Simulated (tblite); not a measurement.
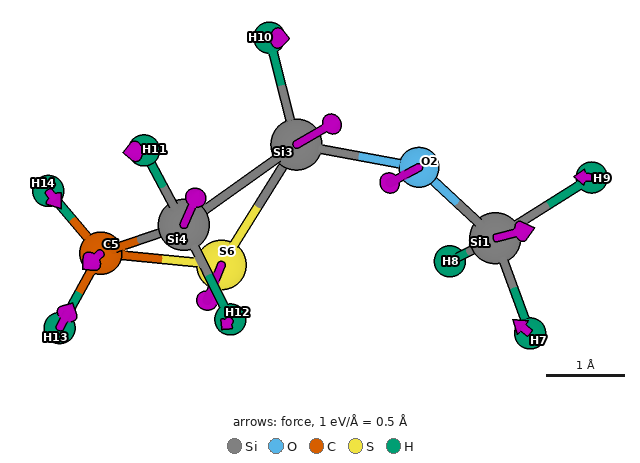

Starting geometry of CH$_{8}$OSSi$_{3}$ with the computed forces as purple arrows. The picture is a ball-and-stick view, seen at a tilt.

The calculation used GFN2-xTB geometry optimisation, gas phase in tblite. 

**Is this structure relaxed? If not, where do the atoms go?**

It isn't relaxed: the largest force vector, on S6, is 3.06 eV/Å. The final displacements follow the starting forces only in part (cosine between the two patterns 0.33). The atom that moves furthest after the best rigid fit is S6 (0.98 Å). By element the largest moves are S 0.98 Å, O 0.75 Å, H 0.59 Å, Si 0.18 Å, C 0.13 Å. Some distances before and after: Si4–S6 2.534 → 2.966 Å, Si1–Si3 2.863 → 3.169 Å, O2–Si3 1.710 → 1.618 Å, Si4–C5 1.860 → 1.929 Å. Among the angles between lasting bonds that change: Si1–O2–Si3 115.0° → 155.0°, Si4–C5–S6 86.8° → 103.4°, O2–Si3–H10 117.3° → 102.3°. Among other motions, torsion angles change about Si1–O2 by about 45°, Si4–C5 by about 30°, C5–S6 by about 30°. After 102 geometry steps the energy has fallen by 1.618 eV.

The GFN2-xTB geometry optimisation behind this (14 atoms in its input) took 0.82 s on one thread of Arm Neoverse V1, with a peak memory of 0.18 GiB. The host was shared with other jobs, which can slow a run.
